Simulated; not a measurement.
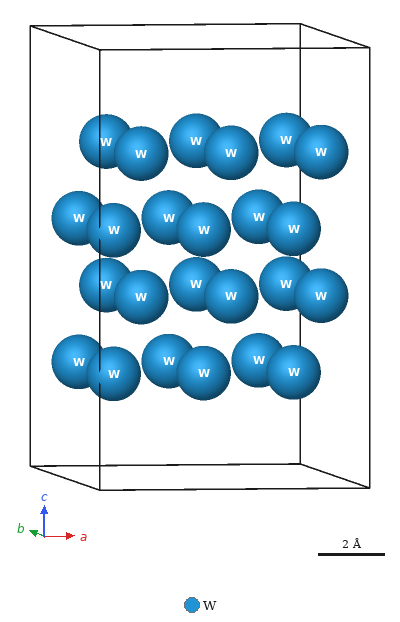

The structure (spheres-only view of the 3 × 2 repeat of the cell, with the vacuum cut short, seen slightly off an axis).

# Single-point calculation of W

The run: single-point calculation of W (slab, 4 atoms in the cell). Method and program: DFT, PBE, all-electron LAPW, Dirac equation with spin-orbit coupling.

The run did not end well. It belongs to a series of runs on one base structure; here: spin-orbit coupling on, LAPW.

Input
```yaml
crystal:
  lattice:
    - [2.7570193918, 0.0, 0.0]
    - [-0.9190064639, 2.5993428104, 0.0]
    - [0.0, 0.0, 22.7533]
  atoms:
    - { symbol: W, position: [0.25, 0.25, 0.3546216145] }
    - { symbol: W, position: [0.75, 0.75, 0.4502265424] }
    - { symbol: W, position: [0.25, 0.25, 0.5497734576] }
    - { symbol: W, position: [0.75, 0.75, 0.645378385] }
kpoints:
  mp_grid: { grid: [13, 13, 1] }
scf:
  occupations: { method: fermi_dirac, width: 0.1 }
hamiltonian:
  xc: pbe
  pseudopotentials: { kind: all_electron, lapw: { basis_error: 0.001 } }
output:
  forces: true
  stress: true
  eigenvalues: true
efield:
  axis: 3
  amplitude: 0
  dipole_correction: true
magnetization:
  noncollinear: true
  spin_orbit: true
```

Machine: 1 thread of AMD EPYC (Zen 5), 32 GiB of memory available, shared host.

Command:
```bash
dft run input.yaml --threads 1 --pin off --max-ram 3584MiB --backend cpu --events-out ev --progress --plain --runs-dir out
```

Log
```
LAPW: plane waves up to 8.862 Å⁻¹, error target 1.0e-3 eV per atom; Dirac's equation on spinors; W in spheres of 1.348 Å, 44 of its electrons in bands (how accurate: hamiltonian.pseudopotentials.lapw.basis_error, Limitations)
Engine: dft, x86_64-unknown-linux-gnu
Pseudopotentials: kind: all_electron
Pseudopotential: W, LAPW, valence charge 44, lapw/all_electron/dirac/gaussian/W, Dirac's equation, gaussian nucleus
Functional definition: PBE
  parameter kappa = 0.804
  parameter beta = 0.06672455060314922
  exchange = pbe_x(kappa = kappa, mu = beta*pi^2/3)
  correlation = pbe_c(beta = beta)
non-collinear run that drives no moment, with spin-orbit: no starting moment large enough to seed its density (crystal.atoms[].spin), no starting occupations that ask for one, no magnetisation constraint and no magnetic field, so the semilocal B_xc is pinned to zero
Crystal: 4 atoms, lattice volume = 163.060 Å³
Basis set: ecut = 299.19938719132057 eV, 1907 PW (Γ), exchange–correlation at level 2
Bands: 212, of which v1, the nominal top of the filled ones, is band 176 counted from 1 (175 counted from 0)
Symmetry: 4 space group operations + 4 with time reversal
k-points: 49 of 169
Non-local potential: W, projectors of the file, none
Initial density: superposition of atomic densities (neutral atoms: chi_scale 0, normalization atom)
Initial wavefunctions: plane waves of lowest kinetic energy (no species holds an atomic orbital)
Functional: x = pbe(κ = 0.804, μ = 0.2195149727645171), c = pbe(β = 0.06672455060314922)
iter 1 solved again at ethr=6.18e-3 eV; its pass at ethr=1.00e-1 eV (dr2=1.09e1 eV) is discarded
SCF iter   1: F=—  HF=-1759356.736575 eV  |F-HF|=—  |Δ(HF+E_count)|=         —  Δρ=3.14e-2  dr2=1.09e1  dr2_m=0.00e0 (ungated)  ethr=6.18e-3  |M|=0.00e0 ∫|m|=0.00e0 μB  β_m=1.00  p=0.000 e·Å  D=5.40e-14 V/Å  ΔV_dip=-0.00 eV  dr2_dipole=2.76e-13  V_vac-E_F(+/−)=7.03/7.03 eV  ⟨swp⟩=2.0  Hψ=63686  notcnv=0
efield: sawtooth ramp at fractional position 0.9500 (placed from the atoms, in the widest stretch of the axis that holds none; the zero of the levels goes with the place), width 0.1000; the density the first Hamiltonian is built on has a dipole p = 0.000 e·Å; the dipole correction subtracts the counter field D = 3.95e-13 V/Å, which shifts the + side's vacuum level by -0.00 eV against the − side's; the planar-averaged density in the ramp window peaks in size at 1.1e-6 e/Å³
preconditioner: auto → LDOS  [metal: Δε(μ)=0.010 eV  Ē_g=27.776 eV  σ=0.100 eV  W_gap=0.03  n_scr=56 (ndim 8)  ℏωp=28.5 eV  f_vac=0.570  D(μ)=2.98/eV (n_scr^D=12)  β→1.0]
spin=Noncollinear: LDOS preconditioning applied to the charge; magnetization (m_x, m_y, m_z) channels mix plain (no charge-response kernel on spin).
SCF iter   2: F=—  HF=-1759355.720976 eV  |F-HF|=—  |Δ(HF+E_count)|=    1.02e0  Δρ=1.83e-2  dr2=2.05e0  dr2_m=0.00e0 (ungated)  ethr=6.18e-3  |M|=0.00e0 ∫|m|=0.00e0 μB  β_m=0.82  p=-0.000 e·Å  D=-3.50e-6 V/Å  ΔV_dip=0.00 eV  dr2_dipole=2.09e-10  V_vac-E_F(+/−)=4.69/4.69 eV  ⟨swp⟩=3.0  Hψ=32449  notcnv=0
iter 3 solved again at ethr=1.05e-4 eV; its pass at ethr=1.17e-3 eV (dr2=1.85e-1 eV) is discarded
SCF iter   3: F=—  HF=-1759355.195573 eV  |F-HF|=—  |Δ(HF+E_count)|=   5.25e-1  Δρ=5.69e-3  dr2=1.85e-1  dr2_m=0.00e0 (ungated)  ethr=1.05e-4  |M|=0.00e0 ∫|m|=0.00e0 μB  β_m=0.67  p=-0.000 e·Å  D=-6.34e-7 V/Å  ΔV_dip=0.00 eV  dr2_dipole=1.64e-11  V_vac-E_F(+/−)=5.26/5.26 eV  ⟨swp⟩=2.0  Hψ=53541  notcnv=0
SCF iter   4: F=—  HF=-1759355.043292 eV  |F-HF|=—  |Δ(HF+E_count)|=         —  Δρ=2.11e-3  dr2=1.66e-2  dr2_m=0.00e0 (ungated)  ethr=1.05e-4  |M|=0.00e0 ∫|m|=0.00e0 μB  β_m=0.68  p=-0.000 e·Å  D=-5.84e-7 V/Å  ΔV_dip=0.00 eV  dr2_dipole=3.94e-11  V_vac-E_F(+/−)=5.08/5.08 eV  ⟨swp⟩=2.4  Hψ=30814  notcnv=0
the basis was enlarged: its passes take 9.3 MiB over the memory plan, 1 of 1 planned eigensolver slots
SCF iter   5: F=—  HF=-1759355.042535 eV  |F-HF|=—  |Δ(HF+E_count)|=   7.57e-4  Δρ=8.80e-4  dr2=1.79e-3  dr2_m=0.00e0 (ungated)  ethr=9.44e-6  |M|=0.00e0 ∫|m|=0.00e0 μB  β_m=0.62  p=-0.000 e·Å  D=-3.32e-7 V/Å  ΔV_dip=0.00 eV  dr2_dipole=4.26e-12  V_vac-E_F(+/−)=4.95/4.95 eV  ⟨swp⟩=3.0  Hψ=31127  notcnv=0
SCF iter   6: F=—  HF=-1759355.042169 eV  |F-HF|=—  |Δ(HF+E_count)|=   3.65e-4  Δρ=2.72e-4  dr2=2.46e-4  dr2_m=0.00e0 (ungated)  ethr=1.02e-6  |M|=0.00e0 ∫|m|=0.00e0 μB  β_m=0.65  p=-0.000 e·Å  D=-1.30e-7 V/Å  ΔV_dip=0.00 eV  dr2_dipole=3.39e-14  V_vac-E_F(+/−)=4.90/4.90 eV  ⟨swp⟩=3.0  Hψ=31738  notcnv=0
SCF iter   7: F=—  HF=-1759355.042222 eV  |F-HF|=—  |Δ(HF+E_count)|=   5.22e-5  Δρ=1.14e-4  dr2=6.51e-5  dr2_m=0.00e0 (ungated)  ethr=1.40e-7  |M|=0.00e0 ∫|m|=0.00e0 μB  β_m=0.68  p=-0.000 e·Å  D=-5.42e-8 V/Å  ΔV_dip=0.00 eV  dr2_dipole=2.43e-14  V_vac-E_F(+/−)=4.88/4.88 eV  ⟨swp⟩=3.0  Hψ=31730  notcnv=0
SCF iter   8: F=—  HF=-1759355.042234 eV  |F-HF|=—  |Δ(HF+E_count)|=   1.21e-5  Δρ=3.31e-5  dr2=4.53e-6  dr2_m=0.00e0 (ungated)  ethr=3.70e-8  |M|=0.00e0 ∫|m|=0.00e0 μB  β_m=0.70  p=-0.000 e·Å  D=-1.60e-8 V/Å  ΔV_dip=0.00 eV  dr2_dipole=3.82e-15  V_vac-E_F(+/−)=4.86/4.86 eV  ⟨swp⟩=3.0  Hψ=31983  notcnv=0
SCF iter   9: F=—  HF=-1759355.042235 eV  |F-HF|=—  |Δ(HF+E_count)|=   1.40e-6  Δρ=1.08e-5  dr2=2.62e-7  dr2_m=0.00e0 (ungated)  ethr=2.58e-9  |M|=0.00e0 ∫|m|=0.00e0 μB  β_m=0.72  p=-0.000 e·Å  D=-9.44e-10 V/Å  ΔV_dip=0.00 eV  dr2_dipole=1.79e-16  V_vac-E_F(+/−)=4.86/4.86 eV  ⟨swp⟩=3.0  Hψ=32019  notcnv=0
SCF iter  10: F=—  HF=-1759355.042235 eV  |F-HF|=—  |Δ(HF+E_count)|=   1.77e-7  Δρ=4.74e-6  dr2=4.28e-8  dr2_m=0.00e0 (ungated)  ethr=1.49e-10  |M|=0.00e0 ∫|m|=0.00e0 μB  β_m=0.62  p=-0.000 e·Å  D=-6.40e-11 V/Å  ΔV_dip=0.00 eV  dr2_dipole=7.46e-18  V_vac-E_F(+/−)=4.86/4.86 eV  ⟨swp⟩=3.0  Hψ=32019  notcnv=0
```

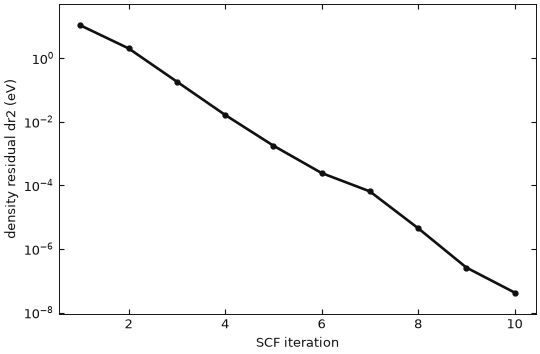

Convergence of the self-consistent field: density residual dr2 against the SCF iteration. The run ended after 10 iterations.

Outcome

```json
{"quantity": "outcome", "value": "stopped at the time limit"}
{"quantity": "wall time", "value": "15 min"}
{"quantity": "peak memory", "value": "3.2 GiB"}
```

The run was cut off by its time limit, so the output is incomplete.
